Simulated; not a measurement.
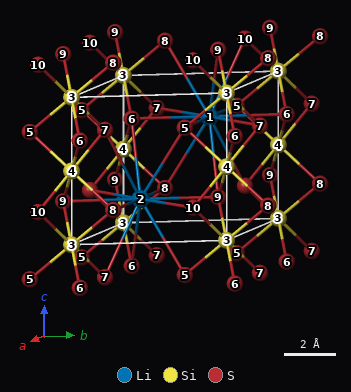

This is the input geometry for a relaxation of solid LiSiS$_{3}$ (a generated structure, set up in P6_3/mmc). The picture is a ball-and-stick view of the cell of the calculation, seen slightly off an axis.

Computed with DFT PBE, scalar-relativistic, plane waves, PAW; settings changed.

Input file:
```yaml
crystal:
  lattice:
    - [6.2505626587, 0.0, 0.0]
    - [-3.1252813294, 5.4131460504, 0.0]
    - [0.0, 0.0, 5.9008747892]
  atoms:
    - { symbol: Li, position: [0.3333333333, 0.6666666667, 0.75] }
    - { symbol: Li, position: [0.6666666667, 0.3333333333, 0.25] }
    - { symbol: Si, position: [0.0, 0.0, 0.0] }
    - { symbol: Si, position: [0.0, 0.0, 0.5] }
    - { symbol: S, position: [0.83842202, 0.67684404, 0.75] }
    - { symbol: S, position: [0.32315596, 0.16157798, 0.75] }
    - { symbol: S, position: [0.83842202, 0.16157798, 0.75] }
    - { symbol: S, position: [0.16157798, 0.32315596, 0.25] }
    - { symbol: S, position: [0.67684404, 0.83842202, 0.25] }
    - { symbol: S, position: [0.16157798, 0.83842202, 0.25] }
basis:
  ecutwfc: 420
kpoints:
  mp_grid: { grid: [8, 8, 8] }
hamiltonian:
  xc: pbe
scf:
  occupations: { method: gaussian, width: 0.1 }
output:
  forces: true
  eigenvalues: true
  stress: true
relax:
  adjacent_minimum: "off"
  f_tol: 0.01
  max_steps: 80
  cell: { stress_tol: 0.05 }
```

Launched with:
```bash
dft run input.yaml --threads 1 --pin off --max-ram 2048MiB --backend cpu --events-out ev --progress --plain --runs-dir out
```

Where does the relaxation end?

Answer. The energy falls by 0.8 meV per atom in 3 accepted moves (4 points after the start). Largest force component: 0.0062 eV/Å at the start, 0.0039 eV/Å at the end. The pressure goes from 0.35 to 0.01 GPa. At 1 point the geometry stayed and the basis and grid were re-selected for the new cell (energy shift of less than 0.05 meV per atom at most each time). The largest moves relative to the cell, 0.012 Å, are those of S5, S6, S7, S8, S9 and S10. S9 goes along [2 1 0]. Li and Si stay in place. The drawn cell changes as follows: a = b 6.251 → 6.308 Å (+0.9 %), c 5.901 → 5.882 Å (−0.3 %); the volume changes by +1.5 %. Some distances before and after: Li1–S5 3.126 → 3.155 Å, Li1–S10 3.488 → 3.496 Å. The space group stays P6_3/mmc (No. 194).

The structure at the end:

```
Li Si S
1.0
     6.30846    0.00000    0.00000
    -3.15423    5.46329    0.00000
     0.00000    0.00000    5.88231
Li Si S
2 2 6
Direct
  0.33333 0.66667 0.75000
  0.66667 0.33333 0.25000
  0.00000 0.00000 0.00000
  0.00000 0.00000 0.50000
  0.83954 0.67909 0.75000
  0.32091 0.16046 0.75000
  0.83954 0.16046 0.75000
  0.16046 0.32091 0.25000
  0.67909 0.83954 0.25000
  0.16046 0.83954 0.25000
```

The end point in the same view:

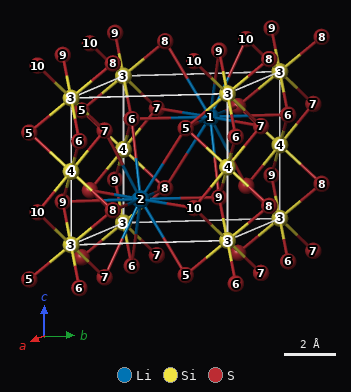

The run behind this (10 atoms in its input) took 60 s on one thread of Intel Xeon 6975P-C (Granite Rapids), with a peak memory of 0.71 GiB. The host was shared, so the time is rough. The program was a development build.
